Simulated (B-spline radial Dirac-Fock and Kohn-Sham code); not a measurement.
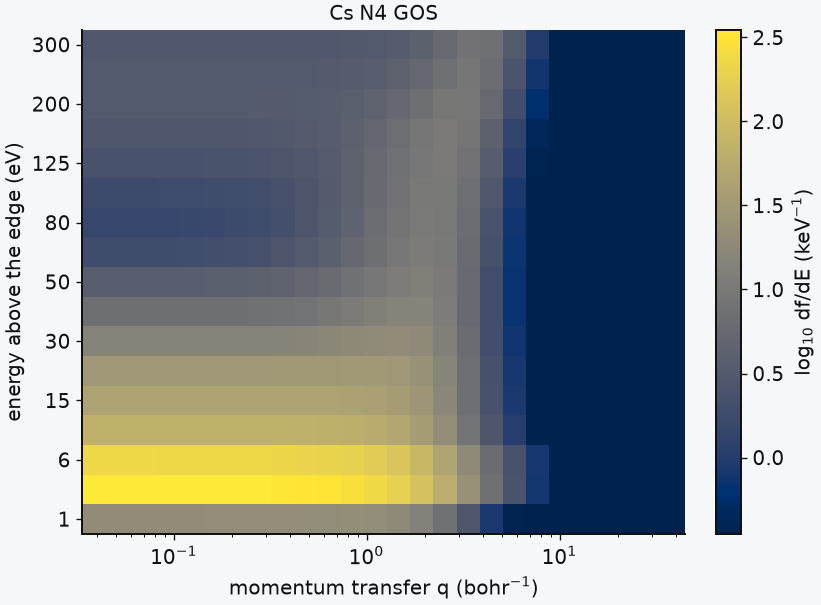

The generalised oscillator strength of one subshell against momentum transfer and energy above the edge (a Bethe surface; one row an energy, not to scale). The figure is for the caesium atom, N4 (4d3/2) edge at 79.8 eV. The calculation used first Born approximation, a Dirac–Hartree–Slater potential with a Latter tail, continuum alone (no white lines) (a B-spline radial atomic code).

> Is there a maximum at finite q at 40 eV above the edge?

Yes, 14.8 keV⁻¹ near q = 1.9 bohr⁻¹.

> What is the optical limit 40 eV above the edge?

6.90 keV⁻¹.
